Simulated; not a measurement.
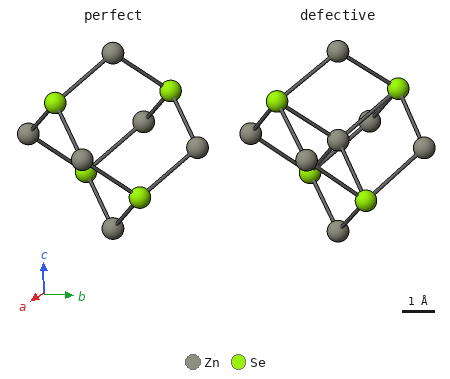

Left: perfect ZnSe. Right: the same region with one point defect, after relaxing the atoms in a supercell of 64 sites. Style: ball-and-stick. Shown: the atoms within 3.3 Å of one point, slightly off an axis.

The calculation used DFT, PBEsol, PAW, plane waves. Settings: plane-wave cutoff 420 eV; k-point mesh 1 × 1 × 1; mesh shifted by (0.25, 0.25, 0.25); collinear spin. Fermi-Dirac smearing of 0.01 eV. A uniform background neutralises the charged cell. The axes drawn are those of the host's conventional cell.

**Which defect is it?**

An extra zinc atom is put between the host's atoms (an interstitial).

The charge state of the cell is +1.

**What does the relaxation do around it?**

The Zn atom starts with 4 Se at 2.44 Å, 6 Zn at 2.82 Å around its place and ends with 4 Se at 2.54 to 2.56 Å, 6 Zn at 2.85 to 2.92 Å. Of the host's atoms, a zinc atom moves furthest from its site, by 0.18 Å. The cell's net moment is 1.00 μB.

Limits of the set-up: the cell is charged, on a uniform background, and energies carry no finite-size correction.

The PBEsol relaxation behind this (65 atoms in its input) took 10 s of wall time on one NVIDIA H100 GPU, with 11 threads of AMD EPYC 7R13. Command: `dft run in.yaml --threads 11 --pin off --max-ram 102600MiB --runs-dir r --events-out ev --progress --plain --backend cuda --devices 0, --max-vram 75GiB`. The machine was shared, and the program was a development build.
